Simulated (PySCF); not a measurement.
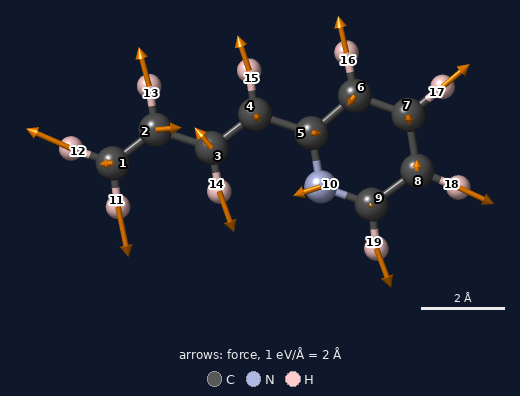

Starting geometry of C9H9N with the computed forces as orange arrows. The picture is a ball-and-stick view, seen face on.

The start comes from GFN2-xTB.

Theory: PBE0-D3(BJ)/def2-SVP geometry optimisation, gas phase in PySCF. 

What follows when this structure is relaxed?

It isn't relaxed: the largest force vector, on H11, is 0.63 eV/Å. The final displacements follow the starting forces only in part (cosine between the two patterns 0.56). The largest move after the best rigid fit is that of H19, 0.051 Å. By element the largest moves are H 0.051 Å, C 0.034 Å, N 0.018 Å. Near-neighbour distances that change, for instance: C1–H11 1.078 → 1.094 Å, C2–H13 1.083 → 1.097 Å, C4–C5 1.450 → 1.462 Å, C1–C2 1.332 → 1.343 Å. Over 4 geometry steps the energy falls by 0.054 eV. The run took of the order of 4 core-minutes on a shared host.
